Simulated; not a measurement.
**Ga1-xInxAs: energy of mixing**

What does it cost to mix the two end members?

Calculated with an electronic-structure code, r2SCAN, PAW files of the set soft_1, cutoff 600 eV, Fermi–Dirac smearing 0.02 eV, k-mesh 4×4×4, no spin polarisation, no spin-orbit coupling.

Each composition is one ordered cell of the zinc blende structure with 8 sites to fill (x is the share of In on the Ga sites), chosen so that its near-neighbour pairs are as close to random as the cell allows, with cell and atoms relaxed. The cell at x = 0.125: a = 8.0940 Å, b = 8.0940 Å, c = 8.0940 Å, α = 60.00°, β = 60.00°, γ = 60.00°.

```csv
atom,x,y,z
In,0.0000,0.0000,0.0000
As,0.3750,0.3750,0.3750
As,0.3750,0.3750,0.8750
As,0.3750,0.8750,0.3750
As,0.3896,0.8701,0.8701
As,0.8750,0.3750,0.3750
As,0.8701,0.3896,0.8701
As,0.8701,0.8701,0.3896
As,0.8701,0.8701,0.8701
Ga,0.9999,0.9999,0.5001
Ga,0.9999,0.5001,0.9999
Ga,0.9999,0.5001,0.5001
Ga,0.5001,0.9999,0.9999
Ga,0.5001,0.9999,0.5001
Ga,0.5001,0.5001,0.9999
Ga,0.5000,0.5000,0.5000
```

```csv
x,formula,space group,mixing energy for each mixed site (meV)
0,GaAs,F-43m,0.0
0.125,InGa7As8,F-43m,29.7
0.375,In3Ga5As8,R3m,62.6
0.5,InGaAs2,Ima2,58.7
0.625,In5Ga3As8,R3m,59.1
0.75,In3GaAs4,Amm2,43.7
0.875,In7GaAs8,F-43m,23.8
1,InAs,F-43m,0.0
```

**Question.** Fit the trend and give the value at x = 0.25, a row left out above.

The law is y = (1 − x) y0 + x y1 − b x(1 − x). With w = x(1 − x) and δ the distance of each inner row from the straight line, b = −Σδw/Σw².

```
    x       w     δ
0.125  0.1094  29.7
0.375  0.2344  62.6
  0.5  0.2500  58.7
0.625  0.2344  59.1
 0.75  0.1875  43.7
0.875  0.1094  23.8
```

Σδw = 57.24 and Σw² = 0.2314, so b = −247 meV. At x = 0.25 the law gives 46.4 meV. The run itself gives 50.0 meV, so the estimate misses by 3.6 meV; the fitted rows themselves lie up to 4.6 meV off the law.

The interaction parameter of a regular solution is Ω = −b = 247 meV for each mixed site. It is positive, and Ω/2k_B = 1435 K is the top of the miscibility gap in that model, a rough figure that leaves out vibrations, ordering and substrate strain.

One small ordered cell stands for each composition, so a random alloy may differ.

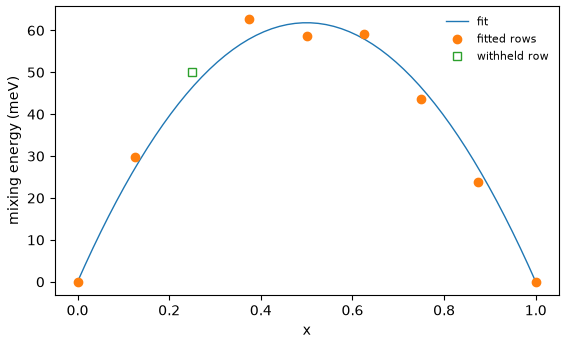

The fitted law, the rows behind it and the withheld row.

Measured cost of this study's runs, whether or not they are used above (cell relaxation and bands, r2SCAN, 16 atoms, k-mesh 4×4×4, cutoff 600 eV), on shared hosts:

| formula | hardware | wall time |
| --- | --- | --- |
| GaAs | 4 threads of Arm Neoverse V1 | 3.6 min |
| InGa7As8 | 4 threads of Intel Xeon Platinum 8259CL at 2.50GHz (Skylake/Cascade Lake) | 3.6 min |
| InGa3As4 | 4 threads of Arm Neoverse V1 | 12 min |
| In3Ga5As8 | 4 threads of Arm Neoverse V2 | 6.4 min |
| InGaAs2 | 4 threads of Intel Xeon 6975P-C (Granite Rapids) | 5 min |
| In5Ga3As8 | 4 threads of Arm Neoverse V1 | 10 min |
| In3GaAs4 | 4 threads of Arm Neoverse V1 | 11 min |
| In7GaAs8 | 4 threads of Arm Neoverse V2 | 4.5 min |
| InAs | 4 threads of Arm Neoverse N1 | 7.4 min |

[Logs are printed without paths, hosts, clocks, repeated set-up lines and the standing remarks that a program may print on its own settings, such as how far it seeks lower states.]
